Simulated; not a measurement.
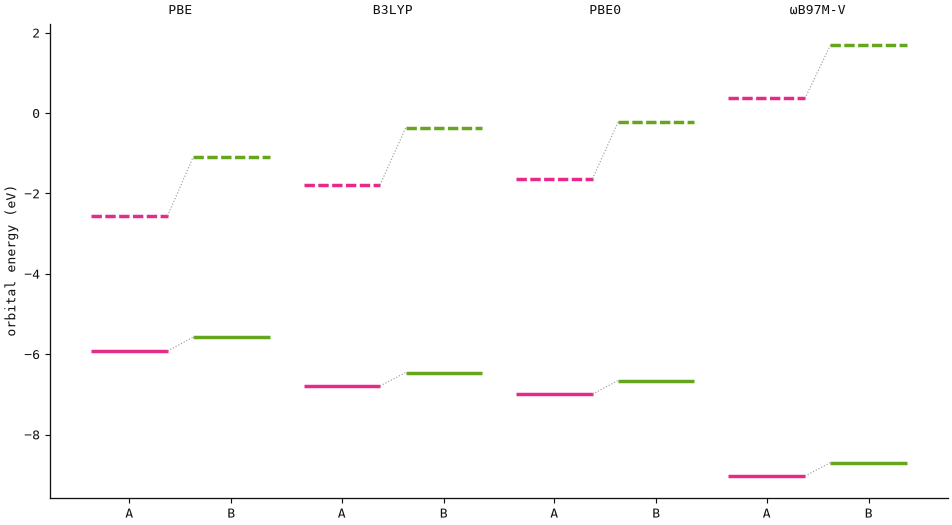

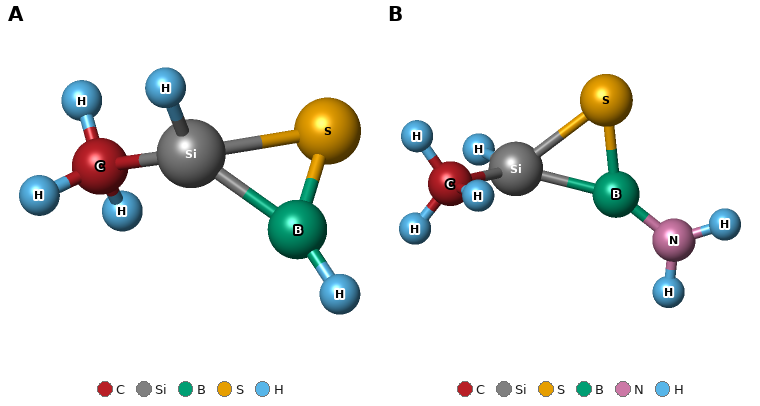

One change: A, CH₅BSSi (SMILES C[Si@H]1BS1), becomes B, CH₆BNSSi (SMILES C[Si@H]1SB1N). H on B is replaced by NH₂. HOMO (solid) and LUMO (dashed) computed in def2-TZVPP at PBE0-D4/def2-TZVP geometries, both minima by their frequencies, gas phase. Empty levels above zero depend strongly on the basis.

**What does the change do to HOMO and LUMO?**

PBE: the HOMO rises by 0.35 eV, the LUMO rises by 1.46 eV, and the separation goes from 3.37 to 4.47 eV. B3LYP: the HOMO rises by 0.33 eV, the LUMO rises by 1.41 eV, and the separation goes from 5.00 to 6.08 eV. PBE0: the HOMO rises by 0.34 eV, the LUMO rises by 1.41 eV, and the separation goes from 5.36 to 6.43 eV. ωB97M-V: the HOMO rises by 0.34 eV, the LUMO rises by 1.33 eV, and the separation goes from 9.40 to 10.39 eV.

**Do the functionals agree on the effect?**

They agree on the direction for both levels; the HOMO shift lies between 0.33 and 0.35 eV and the LUMO shift between 1.33 and 1.46 eV, while the separations themselves differ by up to 6.0 eV between functionals.
